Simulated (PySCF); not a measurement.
Single-point calculation of CH4OSSi (charge +1)

The run: single-point calculation of CH4OSSi, charge +1, multiplicity 2. Method and program: RPA (r2SCAN)/ANO-RCC-MB, UKS, sfX2C (PySCF 2.14.0).

The geometry is that of the parent species in another charge or spin state. The geometry comes from this level: GFN2-xTB.

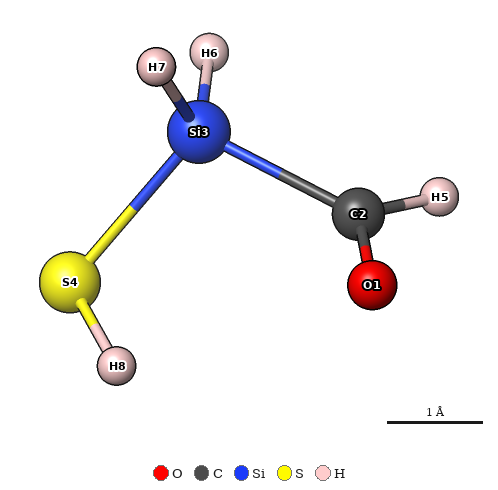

*The structure (ball-and-stick view, seen at a tilt; atoms are numbered from 1 in the order of the input).*

Bond lengths as drawn: C–H 1.11 Å, C–O 1.20 Å, C–Si 1.92 Å, H–S 1.33 Å, H–Si 1.45 to 1.46 Å and S–Si 2.14 Å.

Results in brief:

| quantity | value |
| --- | --- |
| outcome | converged |
| total energy | −802.930023 hartree |
| SCF energy | −804.441283 hartree |
| correlation energy | −0.344404 hartree |
| basis functions | 32 |
| ⟨S²⟩ | 0.754 |
| hardware | 1 thread of Arm Neoverse V1, 24 GiB of memory available, shared host |
| wall time | 26 s |
| peak memory | 0.28 GiB |

Notes:

Also noted for this run: dipole of an ion depends on the origin.

Input file (calc.py):
```python
from pyscf import gto, dft
from pyscf.gw.urpa import URPA

mol = gto.M(
    atom='''
O       -0.677330      -0.166580      -1.887700
C       -0.460670       0.625840      -1.006870
Si       0.656060       0.195410       0.498960
S       -0.389810      -1.350040       1.553910
H       -0.931710       1.629150      -1.050870
H        0.738220       1.329080       1.403290
H        1.933900      -0.306130       0.012920
H       -0.868660      -1.956740       0.476350
''',
    charge=1,
    max_memory=1860,
    verbose=3,
    basis='ano-rcc-mb',
    spin=1,
)

mf = dft.UKS(mol)
mf.xc = 'r2scan'
mf = mf.sfx2c1e()
mf.conv_tol = 1e-10
mf.grids.level = 4
mf.kernel()
if not mf.converged:
    mf = mf.newton().run(mf.mo_coeff, mf.mo_occ)

rpa = URPA(mf, frozen=12)
rpa.kernel()
e_exx = mf.to_hf().energy_tot(mf.make_rdm1())
e_tot = e_exx + rpa.e_corr
print('E = %.10f Eh' % e_tot)
```

Launch command:
```bash
OMP_NUM_THREADS=1 python calc.py
```

Log:
```
WARN: HOMO -0.277279467709314 >= LUMO -0.277279467709314

converged SCF energy = -804.441283091856  <S^2> = 0.75414525  2S+1 = 2.004141

WARN: Even tempered Gaussians are generated as DF auxbasis for  H C Si O S

WARN: Destination object of to_hf/to_ks method is not an X2C object. Convert dst to X2C object.

E(URPA) = -802.928680835998  E_corr = -0.344404174929058  E_hf = -802.584276661069

WARN: Destination object of to_hf/to_ks method is not an X2C object. Convert dst to X2C object.

E = -802.9300228052 Eh
```
